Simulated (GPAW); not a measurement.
**GaH$_{5}$O: property calculation**

GaH$_{5}$O, SMILES [OH2+][GaH3-], computed with PBE/real-space grid, scalar-relativistic datasets (GPAW 26.7.0).

The geometry comes from this level: PBE0-D4/def2-TZVP.

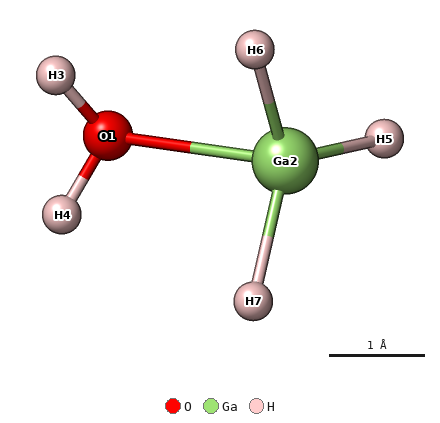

Fig. 1: The structure (ball-and-stick view, seen at a tilt; atoms are numbered from 1 in the order of the input). Sticks mark near contacts. Bond lengths as drawn: Ga–H 1.57 to 1.58 Å, Ga–O 2.20 Å and H–O 0.96 Å.

Results in brief:

| quantity | value |
| --- | --- |
| outcome | converged |
| energy relative to the program's reference atoms | −26.5795 eV |
| largest force | 0.640 eV/Å |
| HOMO | −6.61 eV |
| LUMO | −1.75 eV |
| dipole moment | 3.70 D |
| hardware | 1 thread of Intel Xeon @ 2.50GHz (Skylake/Cascade Lake), 12 GiB of memory available, shared host |
| wall time | 40 s |
| peak memory | 0.67 GiB |

Input (mol.py):
```python
import numpy as np
from ase.io import read
from ase.units import Debye
from gpaw import GPAW

# Geometry
atoms = read("mol.xyz")
atoms.center(vacuum=4.5)

# DFT calculator
calculator = GPAW(mode="fd", maxiter=150, h=0.18, xc="PBE", txt="-")
atoms.calc = calculator

energy = atoms.get_potential_energy()
print(f"Energy                  {energy:.5f} eV")
forces = atoms.get_forces()
print("Forces (eV/Ang)")
for symbol, f in zip(atoms.symbols, forces):
    print(f'{symbol:2} {f[0]:9.4f} {f[1]:9.4f} {f[2]:9.4f}')
dipole = atoms.get_dipole_moment() / Debye
print(f"Dipole                  {np.linalg.norm(dipole):.3f} D")
homo, lumo = calculator.get_homo_lumo()
print(f"HOMO: {homo:.3f} eV")
print(f"LUMO                    {lumo:.3f} eV")
print(f"Gap = {lumo - homo:.3f} eV")
```

File mol.xyz:
```
7

O     -0.245000    -1.218100    -0.170400
Ga     0.157500     0.941300    -0.135800
H     -0.952900    -1.404300     0.454600
H      0.531600    -1.693700     0.141100
H      0.082000     1.250600    -1.673300
H     -1.084700     1.265700     0.785600
H      1.572600     0.790500     0.552500
```

Run as:
```bash
python mol.py
```

What the program printed:
```
__  _  _
 | _ |_)|_||  |
 |__||  | ||/\| - 26.7.0

units:  Angstrom and eV
cores:  1
OpenMP: False

Versions:
  Python: 3.12.14
  ASE:    3.29.0
  Numpy:  2.5.5
  Scipy:  1.18.1
  Libxc:  7.0.0

        _gpaw.cpython-312-x86_64-linux-gnu.so

Input parameters:
  mode=FD(),
  h=0.18,
  maxiter=150,
  xc=XC(name='PBE')

Diagonalizing LCAO Hamiltonian
Converting LCAO to fd mode
        .----------------------------.
       /|                            |
      / |                            |
     /  |                            |
    /   |                            |
   /    |                            |
  /     |                            |
 *      |                            |
 |      |        H                   |
 |      |          Ga  H             |
 |      |      H                     |
 |      |        O H                 |
 |      |                            |
 |      |                            |
 |      .----------------------------.
 |     /                            /
 |    /                            /
 |   /                            /
 |  /                            /
 | /                            /
 |/                            /
 *----------------------------*

Atoms  # Å, Bohr magnetons
|   | symbol |        x |        y |        z |    initial magnetic moments |
|---|--------|----------|----------|----------|-----------------------------|
| 0 |      O | 5.339700 | 4.975600 | 6.002900 | ( 0.0000,  0.0000,  0.0000) |
| 1 |     Ga | 5.742200 | 7.135000 | 6.037500 | ( 0.0000,  0.0000,  0.0000) |
| 2 |      H | 4.631800 | 4.789400 | 6.627900 | ( 0.0000,  0.0000,  0.0000) |
| 3 |      H | 6.116300 | 4.500000 | 6.314400 | ( 0.0000,  0.0000,  0.0000) |
| 4 |      H | 5.666700 | 7.444300 | 4.500000 | ( 0.0000,  0.0000,  0.0000) |
| 5 |      H | 4.500000 | 7.459400 | 6.958900 | ( 0.0000,  0.0000,  0.0000) |
| 6 |      H | 7.157300 | 6.984200 | 6.725800 | ( 0.0000,  0.0000,  0.0000) |

Unit cell  # Å
| periodic |         x |         y |         z |   lengths |    angles |
|----------|-----------|-----------|-----------|-----------|-----------|
|       no | 11.657300 |  0.000000 |  0.000000 | 11.657300 | 90.000000 |
|       no |  0.000000 | 11.959400 |  0.000000 | 11.959400 | 90.000000 |
|       no |  0.000000 |  0.000000 | 11.458900 | 11.458900 | 90.000000 |

Number of symmetries: 1
Symmetry operations  # r_c * U_cc + t_c -> r_c
|   | kind |            matrix            |
|---|------|------------------------------|
| 0 |  E   |  1, 0, 0,  0, 1, 0,  0, 0, 1 |

BZ-sampling:
  Number of BZ points: 1
  Number of IBZ points: 1

  Monkhorst-Pack size: [1, 1, 1]
  Monkhorst-Pack shift: [0, 0, 0]

K-points  # in reciprocal-cell coordinates
|   |                                coordinates |     weight |
|---|--------------------------------------------|------------|
| 0 | (  0.00000000,   0.00000000,   0.00000000) | 1.00000000 |

Uniform wave function grid shape: (np.int64(63), np.int64(67), np.int64(63))
Spin-components: 1 (collinear spins)
Bands:           13
Projectors:      25
Spin-degeneracy: 2
Datatype:        float64

  Storage: CPU
  Wave functions: 27_655_992 bytes (27_655_992 per core)

Parallelization:
  kpt:    1
  domain: 1
  band:   1

Density:
  Valence electrons: 14.0
  Components: 1
  Grid points: [64 68 64]
  Charge: 0.0  # |e|

Potential:
  Grid points: [64 68 64]

species:
  O:
    name:    Oxygen
    Z:       8.0
    valence: 6
    core:    2
    charge:  0.0  # [|e|]
    file:    O.PBE.gz
    compensation charges:
      type: gauss
      rc: 0.21  # [Å]
      lmax: 2
    cutoffs:
      filter: 1.17  # [Å]
      core: 0.83  # [Å]
    projectors
    | kind |    occ | energy [eV] | rcut [Å] |
    |------|--------|-------------|----------|
    |   2s |  2.000 |     -23.961 |    0.688 |
    |   2p |  4.000 |      -9.029 |    0.598 |
    |    s |        |       3.251 |    0.688 |
    |    p |        |      18.182 |    0.598 |
    |    d |        |       0.000 |    0.619 |

    Using partial waves for O as LCAO basis

  Ga:
    name:    Gallium
    Z:       31.0
    valence: 3
    core:    28
    charge:  0.0  # [|e|]
    file:    Ga.PBE.gz
    compensation charges:
      type: gauss
      rc: 0.37  # [Å]
      lmax: 2
    cutoffs:
      filter: 2.06  # [Å]
      core: 4.17  # [Å]
    projectors
    | kind |    occ | energy [eV] | rcut [Å] |
    |------|--------|-------------|----------|
    |   4s |  2.000 |      -8.945 |    1.164 |
    |   4p |  1.000 |      -2.580 |    1.164 |
    |    s |        |      18.266 |    1.164 |
    |    p |        |      24.631 |    1.164 |
    |    d |        |       0.000 |    1.164 |

    Using partial waves for Ga as LCAO basis

  H:
    name:    Hydrogen
    Z:       1.0
    valence: 1
    core:    0
    charge:  0.0  # [|e|]
    file:    H.PBE.gz
    compensation charges:
      type: gauss
      rc: 0.15  # [Å]
      lmax: 2
    cutoffs:
      filter: 0.85  # [Å]
      core: 0.53  # [Å]
    projectors
    | kind |    occ | energy [eV] | rcut [Å] |
    |------|--------|-------------|----------|
    |   1s |  1.000 |      -6.494 |    0.476 |
    |    s |        |      20.717 |    0.476 |
    |    p |        |       0.000 |    0.476 |

    Using partial waves for H as LCAO basis

Reference energy: -54987.974641  # eV

eigensolver:
  PPCG
  Converge bands: occupied
  niter=2

density mixing:
  MSR1-Mixer
  Pratt-step length: 0.05
  Maximum mixing coefficient: 0.75
  Old densities: 10
  SVD Regularization: 0.005
  Good broyden scale: 1.0
  Trust region scale: 1.0
  Backstep threshold: 4.0
  History deletion threshold: 6.0
  Fourier metric: weight=20.0, sigma=0.015

occupation numbers:
  # Zero width

FastPoissonSolver using
    Stencil: 6*3+1=19 point O(h^6) finite-difference Laplacian
    FFT axes: []
    FST axes: [np.int64(0), np.int64(2), np.int64(1)]

xc functional:
  name: PBE with 2 nearest neighbor stencil
interpolation: tri-quintic # 5. degree polynomial

Initialization done in: 5.561 s

convergence criteria:
- Maximum [total energy] change in last 3 cyles: 0.0005 eV / valence electron
- Maximum integral of absolute [dens]ity change: 0.0001 electrons / valence electron
- Maximum integral of absolute [eigenst]ate change: 4e-08 eV^2 / valence electron
maximum number of iterations: 150

SCF iterations
|iter     |     time |      energy | eigst |  dens |
|---------|----------|-------------|-------|-------|
|iter:   1| 00:00:07 |  -29.091337 | +1.13 |       |
|iter:   2| 00:00:10 |  -28.685516 | -0.06 | -0.58 |
|iter:   3| 00:00:14 |  -26.616717 | +0.27 | -0.62 |
|iter:   4| 00:00:16 |  -26.584032 | -0.16 | -1.21 |
|iter:   5| 00:00:19 |  -26.578446 | -1.33 | -1.61 |
|iter:   6| 00:00:22 |  -26.579511c| -2.15 | -1.99 |
|iter:   7| 00:00:24 |  -26.579543c| -3.34 | -2.94 |
|iter:   8| 00:00:26 |  -26.579548c| -4.07 | -3.40 |
|iter:   9| 00:00:29 |  -26.579548c| -4.92 | -3.95 |
|iter:  10| 00:00:31 |  -26.579548c| -5.65 | -4.37c|
|iter:  11| 00:00:34 |  -26.579548c| -6.47 | -4.83c|
|iter:  12| 00:00:36 |  -26.579548c| -7.15 | -5.42c|
|iter:  13| 00:00:39 |  -26.579548c| -7.62c| -5.85c|

Converged in 13 steps
SCF loop duration: 32.923 s (2.533 s/step)
Energy contributions relative to reference atoms: (reference = -54987.974641)

Energy contributions:
  Kinetic:          41.690546
  Coulomb:         -43.765728
  Zero:              0.520231
  External:          0.000000
  Xc:              -25.024598
  Entropy:           0.000000
  Spinorbit:         0.000000
  ----------------------------
  Free energy:     -26.579548
  Extrapolated:    -26.579548

dipole moment: (-0.075705, -0.720503, 0.263087)  # |e|*Ang

Fermi level: -4.179
Eigenvalues  # (at kpt = [0.000, 0.000, 0.000])
| band index |      eig [eV] | occ [0-2] |
|------------|---------------|-----------|
|          0 |       -27.228 |     2.000 |
|          1 |       -15.046 |     2.000 |
|          2 |       -12.157 |     2.000 |
|          3 |       -10.392 |     2.000 |
|          4 |        -8.968 |     2.000 |
|          5 |        -6.695 |     2.000 |
|          6 |        -6.606 |     2.000 |
|          7 |        -1.753 |     0.000 |
|          8 |        -0.122 |     0.000 |
|          9 |         0.190 |     0.000 |
|         10 |         0.228 |     0.000 |
|         11 |         0.813 |     0.000 |
|         12 |         0.910 |     0.000 |

Gap: 4.853 eV
Transition (v -> c):
  (s=0, k=0, n=6, [0.00, 0.00, 0.00]) -> (s=0, k=0, n=7, [0.00, 0.00, 0.00])
No difference between direct/indirect transitions
vacuum-level: 0.000  # V
Energy                  -26.57955 eV

Forces  # eV/Ang
|        x |        y |        z |
|----------|----------|----------|
| -0.08361 |  0.23870 | -0.58764 |  # O    0
|  0.01248 |  0.02884 |  0.02110 |  # Ga   1
| -0.37416 | -0.12132 |  0.37236 |  # H    2
|  0.41389 | -0.27073 |  0.20427 |  # H    3
| -0.01857 |  0.06901 | -0.36695 |  # H    4
| -0.28221 |  0.08652 |  0.20038 |  # H    5
|  0.32493 | -0.02128 |  0.14881 |  # H    6

Force computation time: 0.107  # s
Forces (eV/Ang)
O    -0.0836    0.2387   -0.5876
Ga    0.0125    0.0288    0.0211
H    -0.3742   -0.1213    0.3724
H     0.4139   -0.2707    0.2043
H    -0.0186    0.0690   -0.3670
H    -0.2822    0.0865    0.2004
H     0.3249   -0.0213    0.1488
Dipole                  3.702 D
HOMO: -6.606 eV
LUMO                    -1.753 eV
Gap = 4.853 eV
```

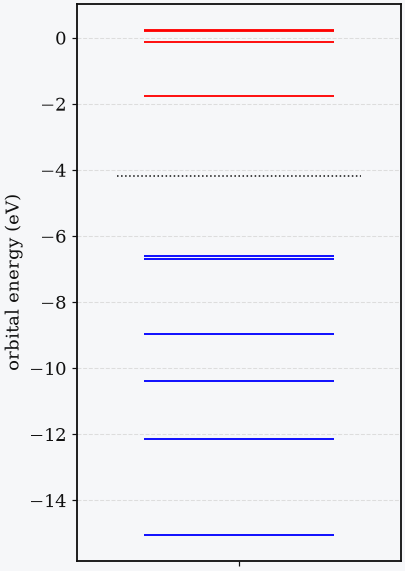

Fig. 2: Orbital energies near the frontier; the dotted line parts filled from empty levels, and levels within 0.02 eV of each other stand side by side. Highest filled −6.61 eV, lowest empty −1.75 eV, 4.86 eV apart.
